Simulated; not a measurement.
Geometry relaxation of GaNH4Cl2

The run: geometry relaxation of GaNH4Cl2. Method and program: RKS B3LYP-D4/def2-SVP.

The input holds or restrains some coordinates. It belongs to a series of runs on one base structure; here: pulled along the bonds that form and break, towards end B. Figures and captions count atoms from 1; the log counts them from 0 in places.

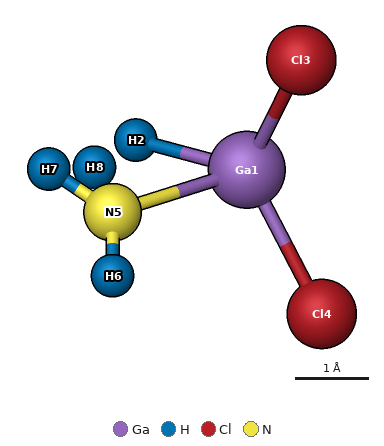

Figure 1. The structure as given in the input (ball-and-stick view, seen on its broad side; atoms are numbered from 1 in the order of the input). Sticks mark near contacts.

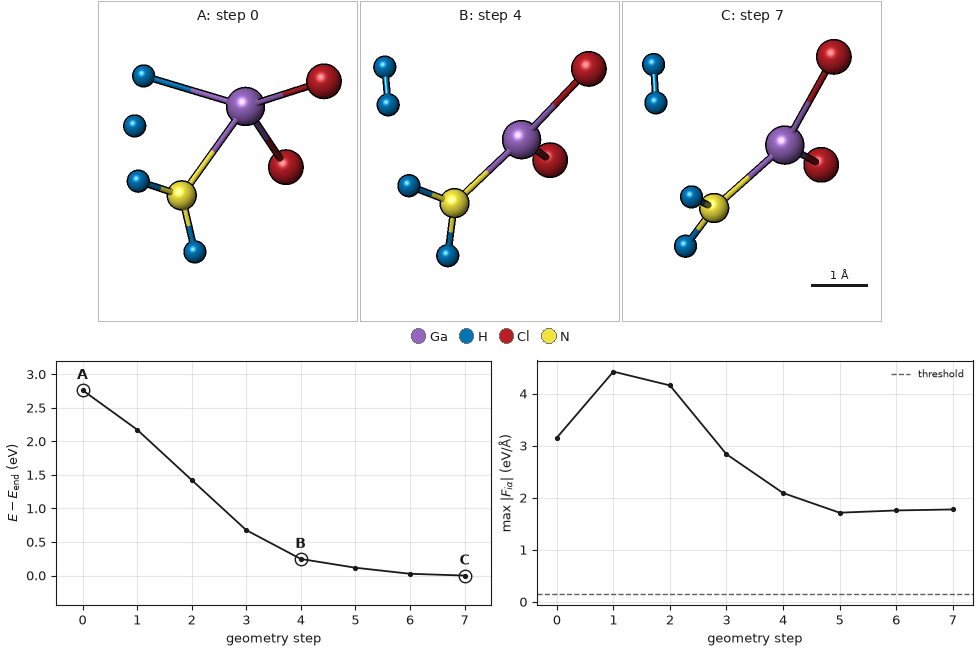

Figure 2. Frames of the restrained relaxation (ball-and-stick view, seen at a tilt) above the curves, on which the letters mark them (the first geometry is step 0 here and step 1 in the log).

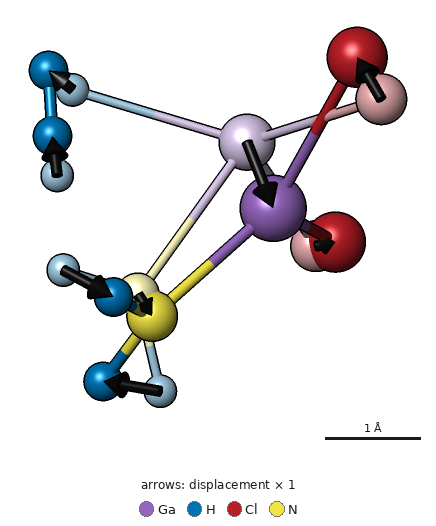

Figure 3. Start (faint) and end (solid) with the displacements as black arrows, at true length (ball-and-stick view, seen at a tilt). The two geometries are laid on each other by the best rigid fit. The atom that moves furthest after the best rigid fit is Ga1 (0.80 Å). Largest moves by element: Ga 0.80 Å, H 0.69 Å, Cl 0.57 Å, N 0.28 Å. Among the contacts that change: Ga1–H2 1.920 → 2.776 Å, Ga1–N5 2.230 → 1.878 Å, H2–H8 1.034 → 0.720 Å, Ga1–Cl3 2.240 → 2.142 Å. New bonds form: H2–H8 (1.03 → 0.72 Å). Among the angles that change: Cl3–Ga1–N5 97.0° → 120.4°, Cl4–Ga1–N5 101.2° → 120.0°, H6–N5–H7 120.0° → 113.8°. The energy falls by 2.764 eV in 7 geometry steps. Largest force component: 3.2 eV/Å at the start, 1.8 eV/Å at the end. (Atoms are counted from 1 in the order of the input.)

The input that produced these results follows, with the program's output.

**Input file**
```yaml
crystal:
  periodic: [false, false, false]
  atoms:
    - { symbol: Ga, position_ang: [0.0, 0.0, 0.0] }
    - { symbol: H, position_ang: [0.0, 0.0, 1.92] }
    - { symbol: Cl, position_ang: [1.9398, 0.0, -1.12] }
    - { symbol: Cl, position_ang: [-1.9398, 0.0, -1.12] }
    - { symbol: "N", position_ang: [0.0932, -2.1142, 0.7032] }
    - { symbol: H, position_ang: [-0.4251, -2.8722, 0.1737] }
    - { symbol: H, position_ang: [0.6559, -2.3611, 1.5669] }
    - { symbol: H, position_ang: [0.0454, -1.0306, 1.8459] }
basis:
  gaussian: { orbitals: def2-SVP }
hamiltonian:
  xc: b3lyp
  dispersion: d4
relax:
  f_tol: 0.15
  max_steps: 25
  restrain:
    - { distance: [0, 4], at: 1.93, k: 30.0 }
    - { distance: [7, 1], at: 0.66, k: 30.0 }
    - { distance: [0, 1], at: 2.77, k: 30.0 }
    - { distance: [7, 4], at: 2.26, k: 30.0 }
```

Command:
```bash
dft run input.yaml --threads 2 --pin off --max-ram 3072MiB --backend cpu --events-out ev --progress --plain --runs-dir out
```

**Output**
```
The last accepted step is kept in [file] (removed where the run ends without a failure and the disk answers)
Engine: dft, aarch64-unknown-linux-gnu
Functional definition: B3LYP
  parameter a0 = 0.2
  parameter ax = 0.72
  parameter ac = 0.81
  exchange = (1 - a0 - ax)*slater_x + ax*b88_x + a0*exact_x
  correlation = (1 - ac)*vwn_rpa_c + ac*lyp_c
1053 factors; integrals over basis functions are off by at most 2.8e-4 eV
mean field evaluation 1: about -78956.3253 eV, gradient 6.3e1 eV
mean field evaluation 2: about -78896.8755 eV, gradient 1.4e2 eV
mean field evaluation 4: about -78964.5482 eV, gradient 1.2e1 eV
mean field evaluation 8: about -78964.8579 eV, gradient 3.1e-1 eV
mean field evaluation 16: about -78964.8582 eV, gradient 1.8e-5 eV
mean field -78964.85821473 eV, -2901.9050150882 hartree, gradient 1.8e-5 eV, S^2 0.000000; 0 other end points of the search recorded, 0 dependent functions left out
the calculation of the forces begins
reference -78964.85847074 eV, -2901.9050244962 hartree; 38, 38 occupied and 64, 64 virtual orbitals, 1053 factors
relax step   1: F+E_penalty+E_count = -78965.20835297 eV  Δ(F+E_penalty+E_count) = +0.000e0 eV  max|allowed force component| = 3.154e0 eV/Å  E_restraint = 21.31663084 eV  max|allowed force component, restraints' pulls added| = 2.624e1 eV/Å  Δτ_max = 0.0000 Å  (29 SCF iters, accepted)
  distance Ga 0 - N 4 = 2.2300 Å
  distance H 7 - H 1 = 1.0343 Å
  distance Ga 0 - H 1 = 1.9200 Å
  distance H 7 - N 4 = 1.5755 Å
these checks for a lower state are left out or cut short: starts, cluster_reference, orbital_swaps, neighbouring_geometries, increment
1053 factors; integrals over basis functions are off by at most 3.3e-4 eV
mean field -78965.47188507 eV, -2901.9275670571 hartree, gradient 5.2e-5 eV, S^2 0.000000; 0 other end points of the search recorded, 0 dependent functions left out
the calculation of the forces begins
reference -78965.47213961 eV, -2901.9275764113 hartree; 38, 38 occupied and 64, 64 virtual orbitals, 1053 factors
relax step   2: F+E_penalty+E_count = -78965.79646793 eV  Δ(F+E_penalty+E_count) = -5.881e-1 eV  max|allowed force component| = 4.424e0 eV/Å  E_restraint = 8.01042775 eV  max|allowed force component, restraints' pulls added| = 1.483e1 eV/Å  Δτ_max = 0.1913 Å  (39 SCF iters, accepted)
  distance Ga 0 - N 4 = 2.1472 Å
  distance H 7 - H 1 = 0.8308 Å
  distance Ga 0 - H 1 = 2.2522 Å
  distance H 7 - N 4 = 1.8245 Å
these checks for a lower state are left out or cut short: starts, cluster_reference, orbital_swaps, neighbouring_geometries, increment
1053 factors; integrals over basis functions are off by at most 3.6e-4 eV
mean field evaluation 32: about -78966.2287 eV, gradient 3.2e-3 eV
mean field -78966.22868298 eV, -2901.9553788674 hartree, gradient 2.2e-5 eV, S^2 0.000000; 0 other end points of the search recorded, 0 dependent functions left out
the calculation of the forces begins
reference -78966.22893510 eV, -2901.9553881324 hartree; 38, 38 occupied and 64, 64 virtual orbitals, 1053 factors
relax step   3: F+E_penalty+E_count = -78966.54725410 eV  Δ(F+E_penalty+E_count) = -7.508e-1 eV  max|allowed force component| = 4.159e0 eV/Å  E_restraint = 1.61459506 eV  max|allowed force component, restraints' pulls added| = 7.895e0 eV/Å  Δτ_max = 0.1949 Å  (36 SCF iters, accepted)
  distance Ga 0 - N 4 = 2.0248 Å
  distance H 7 - H 1 = 0.7144 Å
  distance Ga 0 - H 1 = 2.5233 Å
  distance H 7 - N 4 = 2.0734 Å
these checks for a lower state are left out or cut short: starts, cluster_reference, orbital_swaps, neighbouring_geometries, increment
1053 factors; integrals over basis functions are off by at most 4.1e-4 eV
mean field -78966.97861905 eV, -2901.9829385094 hartree, gradient 2.4e-5 eV, S^2 0.000000; 0 other end points of the search recorded, 0 dependent functions left out
the calculation of the forces begins
reference -78966.97887075 eV, -2901.9829477594 hartree; 38, 38 occupied and 64, 64 virtual orbitals, 1053 factors
relax step   4: F+E_penalty+E_count = -78967.29426438 eV  Δ(F+E_penalty+E_count) = -7.470e-1 eV  max|allowed force component| = 2.837e0 eV/Å  E_restraint = 0.05521956 eV  max|allowed force component, restraints' pulls added| = 2.208e0 eV/Å  Δτ_max = 0.1946 Å  (30 SCF iters, accepted)
  distance Ga 0 - N 4 = 1.8974 Å
  distance H 7 - H 1 = 0.6970 Å
  distance Ga 0 - H 1 = 2.7416 Å
  distance H 7 - N 4 = 2.2389 Å
these checks for a lower state are left out or cut short: starts, cluster_reference, orbital_swaps, neighbouring_geometries, increment
1053 factors; integrals over basis functions are off by at most 4.2e-4 eV
mean field -78967.41181005 eV, -2901.9988579850 hartree, gradient 9.7e-6 eV, S^2 0.000000; 0 other end points of the search recorded, 0 dependent functions left out
the calculation of the forces begins
reference -78967.41206098 eV, -2901.9988672065 hartree; 38, 38 occupied and 64, 64 virtual orbitals, 1053 factors
relax step   5: F+E_penalty+E_count = -78967.72454104 eV  Δ(F+E_penalty+E_count) = -4.303e-1 eV  max|allowed force component| = 2.092e0 eV/Å  E_restraint = 0.09204494 eV  max|allowed force component, restraints' pulls added| = 1.292e0 eV/Å  Δτ_max = 0.1933 Å  (30 SCF iters, accepted)
  distance Ga 0 - N 4 = 1.8796 Å
  distance H 7 - H 1 = 0.7115 Å
  distance Ga 0 - H 1 = 2.7927 Å
  distance H 7 - N 4 = 2.2806 Å
these checks for a lower state are left out or cut short: starts, cluster_reference, orbital_swaps, neighbouring_geometries, increment
1053 factors; integrals over basis functions are off by at most 4.3e-4 eV
mean field -78967.53755659 eV, -2902.0034790854 hartree, gradient 1.5e-5 eV, S^2 0.000000; 0 other end points of the search recorded, 0 dependent functions left out
the calculation of the forces begins
reference -78967.53780559 eV, -2902.0034882358 hartree; 38, 38 occupied and 64, 64 virtual orbitals, 1053 factors
relax step   6: F+E_penalty+E_count = -78967.85515993 eV  Δ(F+E_penalty+E_count) = -1.306e-1 eV  max|allowed force component| = 1.713e0 eV/Å  E_restraint = 0.10629942 eV  max|allowed force component, restraints' pulls added| = 8.772e-1 eV/Å  Δτ_max = 0.1911 Å  (29 SCF iters, accepted)
  distance Ga 0 - N 4 = 1.8794 Å
  distance H 7 - H 1 = 0.7204 Å
  distance Ga 0 - H 1 = 2.7883 Å
  distance H 7 - N 4 = 2.2834 Å
these checks for a lower state are left out or cut short: starts, cluster_reference, orbital_swaps, neighbouring_geometries, increment
1053 factors; integrals over basis functions are off by at most 4.5e-4 eV
mean field -78967.62716003 eV, -2902.0067719511 hartree, gradient 1.7e-5 eV, S^2 0.000000; 0 other end points of the search recorded, 0 dependent functions left out
the calculation of the forces begins
reference -78967.62740849 eV, -2902.0067810816 hartree; 38, 38 occupied and 64, 64 virtual orbitals, 1053 factors
relax step   7: F+E_penalty+E_count = -78967.94509664 eV  Δ(F+E_penalty+E_count) = -8.994e-2 eV  max|allowed force component| = 1.757e0 eV/Å  E_restraint = 0.09761340 eV  max|allowed force component, restraints' pulls added| = 3.572e-1 eV/Å  Δτ_max = 0.1999 Å  (29 SCF iters, accepted)
  distance Ga 0 - N 4 = 1.8789 Å
  distance H 7 - H 1 = 0.7194 Å
  distance Ga 0 - H 1 = 2.7807 Å
  distance H 7 - N 4 = 2.2760 Å
these checks for a lower state are left out or cut short: starts, cluster_reference, orbital_swaps, neighbouring_geometries, increment
1053 factors; integrals over basis functions are off by at most 4.6e-4 eV
mean field evaluation 64: about -78967.6437 eV, gradient 2.2e-1 eV
mean field -78967.65341948 eV, -2902.0077369678 hartree, gradient 7.5e-6 eV, S^2 0.000000; 0 other end points of the search recorded, 0 dependent functions left out
the calculation of the forces begins
reference -78967.65366816 eV, -2902.0077461066 hartree; 38, 38 occupied and 64, 64 virtual orbitals, 1053 factors
relax step   8: F+E_penalty+E_count = -78967.97190877 eV  Δ(F+E_penalty+E_count) = -2.681e-2 eV  max|allowed force component| = 1.776e0 eV/Å  E_restraint = 0.09689051 eV  max|allowed force component, restraints' pulls added| = 8.240e-2 eV/Å  Δτ_max = 0.2000 Å  (29 SCF iters, accepted)
  distance Ga 0 - N 4 = 1.8784 Å
  distance H 7 - H 1 = 0.7201 Å
  distance Ga 0 - H 1 = 2.7764 Å
  distance H 7 - N 4 = 2.2719 Å
1053 factors; integrals over basis functions are off by at most 4.6e-4 eV
mean field -78967.65341948 eV, -2902.0077369678 hartree, gradient 7.5e-6 eV, S^2 0.000000; 1 other end points of the search recorded, 0 dependent functions left out
the calculation of the forces begins
reference -78967.65366816 eV, -2902.0077461066 hartree; 38, 38 occupied and 64, 64 virtual orbitals, 1053 factors
Total energy: -78967.97215745 eV, -2902.0194503724 hartree
Atom 0 at     0.038079    -0.658260    -0.441167 Å, force     0.022653    -1.409394     0.637918 eV/Å
Atom 1 at     0.085014     0.067940     2.238139 Å, force     0.176579     1.776101     0.728840 eV/Å
Atom 2 at     1.840862     0.460234    -0.737578 Å, force     0.011175    -0.007142    -0.010643 eV/Å
Atom 3 at    -1.797379     0.051359    -1.297292 Å, force     0.024251    -0.015592     0.040700 eV/Å
Atom 4 at     0.073557    -2.293610     0.482223 Å, force     0.024186     1.058313    -0.933532 eV/Å
Atom 5 at    -0.774326    -2.790357     0.734558 Å, force     0.030686     0.006381    -0.037513 eV/Å
Atom 6 at     0.898435    -2.606900     0.986290 Å, force    -0.082400     0.028420    -0.076617 eV/Å
Atom 7 at     0.005159    -0.608506     2.004527 Å, force    -0.207129    -1.437088    -0.349154 eV/Å
Dipole moment:    -0.012766    -0.381205     0.334239 e Å
```

**Trajectory as extended XYZ (Å, eV, eV/Å), 8 frames, from step=1 to step=8**
```
8
Properties=species:S:1:pos:R:3:forces:R:3 step=1 energy=-78965.20835
Ga    0.0000    0.0000    0.0000    0.6031  -3.1543  -0.2012
H     0.0000    0.0000    1.9200    0.2650  -0.4851  -0.2485
Cl    1.9398    0.0000   -1.1200   -0.7719   0.6481   0.4611
Cl   -1.9398    0.0000   -1.1200    0.9168   0.3562   0.7744
N     0.0932   -2.1142    0.7032    0.1003   1.7855   0.7290
H    -0.4251   -2.8722    0.1737    0.5611   0.7860   1.6136
H     0.6559   -2.3611    1.5669    0.0207  -0.8635  -1.9886
H     0.0454   -1.0306    1.8459   -1.6951   0.9270  -1.1397
8
Properties=species:S:1:pos:R:3:forces:R:3 step=2 energy=-78965.79647
Ga    0.0093   -0.1091   -0.1483    0.3023  -4.4235   0.3423
H     0.0054   -0.0546    2.1033    0.2107   0.0284   0.1425
Cl    1.9426    0.0066   -1.1239   -0.1704   0.8490   0.1212
Cl   -1.9388    0.0027   -1.1189    0.4391   0.5461   0.4072
N     0.1149   -2.1148    0.6108    0.3764   1.6549   1.0975
H    -0.4296   -2.8757    0.1799    0.3977   0.2854   0.4849
H     0.6477   -2.3640    1.5264   -0.9203   0.1709  -2.4758
H     0.0178   -0.8693    1.9405   -0.6355   0.8889  -0.1198
8
Properties=species:S:1:pos:R:3:forces:R:3 step=3 energy=-78966.54725
Ga    0.0156   -0.2606   -0.2707    0.0865  -4.1587   0.5996
H     0.0042   -0.0568    2.2443    0.1030   2.3438   0.9230
Cl    1.9467    0.0249   -1.1256    0.1891   0.8697  -0.0447
Cl   -1.9373    0.0158   -1.1153    0.0518   0.5431   0.0354
N     0.1336   -2.1217    0.5182    1.4331   1.7660   1.6744
H    -0.4276   -2.8814    0.1713   -0.4066  -0.2634  -0.0037
H     0.6219   -2.3494    1.4802   -1.2628   0.4907  -2.7959
H     0.0121   -0.7489    2.0672   -0.1942  -1.5912  -0.3879
8
Properties=species:S:1:pos:R:3:forces:R:3 step=4 energy=-78967.29426
Ga    0.0197   -0.4371   -0.3525    0.2165  -2.2974   0.2348
H     0.0075   -0.0160    2.3566    0.0715   2.8367   1.0893
Cl    1.9550    0.0804   -1.1251   -0.1068   0.6395   0.0329
Cl   -1.9356    0.0455   -1.1215    0.2336   0.3014   0.0384
N     0.1713   -2.1453    0.4595    0.9771   0.6893   1.4565
H    -0.4552   -2.8835    0.1831   -0.4652  -0.2243   0.0555
H     0.6011   -2.3422    1.4255   -0.7913   0.4106  -2.2080
H     0.0055   -0.6799    2.1441   -0.1352  -2.3559  -0.6993
8
Properties=species:S:1:pos:R:3:forces:R:3 step=5 energy=-78967.72454
Ga    0.0552   -0.5766   -0.3935    0.3783  -1.3229   0.2055
H     0.0326    0.0237    2.3339    0.2614   2.0920   0.8734
Cl    1.9238    0.2704   -1.1082   -0.4373   0.0801   0.2457
Cl   -1.8607    0.1206   -1.1113    0.2676   0.0136   0.0671
N     0.1689   -2.2382    0.4777    0.2034   0.4316   0.1551
H    -0.5579   -2.9327    0.2966    0.0790   0.2243   0.2258
H     0.6570   -2.4058    1.3852   -0.4477   0.1984  -1.2219
H    -0.0494   -0.6395    2.0893   -0.3047  -1.7170  -0.5507
8
Properties=species:S:1:pos:R:3:forces:R:3 step=6 energy=-78967.85516
Ga    0.0812   -0.6331   -0.4220    0.0725  -1.5184   0.6386
H     0.0476    0.0306    2.2860    0.2919   1.7135   0.7569
Cl    1.8622    0.3645   -1.0205    0.2353   0.1978   0.0368
Cl   -1.7872    0.1301   -1.1219   -0.1673   0.0364  -0.0716
N     0.1606   -2.2825    0.4754   -0.5027   0.1676  -0.3298
H    -0.6767   -2.9015    0.4430    0.8772   0.6675   0.2355
H     0.7671   -2.4557    1.2974   -0.4862   0.0947  -0.8550
H    -0.0854   -0.6304    2.0323   -0.3205  -1.3591  -0.4115
8
Properties=species:S:1:pos:R:3:forces:R:3 step=7 energy=-78967.94510
Ga    0.0270   -0.6405   -0.4278    0.1830  -1.4355   0.5354
H     0.1143    0.0342    2.2684    0.3032   1.7568   0.7927
Cl    1.8492    0.4149   -0.8275   -0.0080   0.0514   0.0513
Cl   -1.8067    0.0810   -1.2666   -0.0434  -0.0010   0.0091
N     0.1025   -2.2919    0.4651   -0.3147   0.7330  -0.7133
H    -0.7391   -2.8586    0.6091    0.3572   0.2889  -0.0103
H     0.8399   -2.4939    1.1406   -0.1469   0.0157  -0.2551
H    -0.0178   -0.6234    2.0084   -0.3305  -1.4093  -0.4099
8
Properties=species:S:1:pos:R:3:forces:R:3 step=8 energy=-78967.97191
Ga    0.0381   -0.6583   -0.4412    0.0227  -1.4094   0.6379
H     0.0850    0.0679    2.2381    0.1766   1.7761   0.7288
Cl    1.8409    0.4602   -0.7376    0.0112  -0.0071  -0.0106
Cl   -1.7974    0.0514   -1.2973    0.0243  -0.0156   0.0407
N     0.0736   -2.2936    0.4822    0.0242   1.0583  -0.9335
H    -0.7743   -2.7904    0.7346    0.0307   0.0064  -0.0375
H     0.8984   -2.6069    0.9863   -0.0824   0.0284  -0.0766
H     0.0052   -0.6085    2.0045   -0.2071  -1.4371  -0.3492
```

**Summary**

- outcome: converged under the restraints of the input
- total energy: −78967.9722 eV
- mean-field energy: −78967.6537 eV
- largest force (length of the vector) at the end, held atoms and coordinates included: 1.928 eV/Å
- hardware: 2 threads of Arm Neoverse V2, 24 GiB of memory available, shared host
- wall time: 24 s (CPU time 46 s)
- peak memory: 0.23 GiB
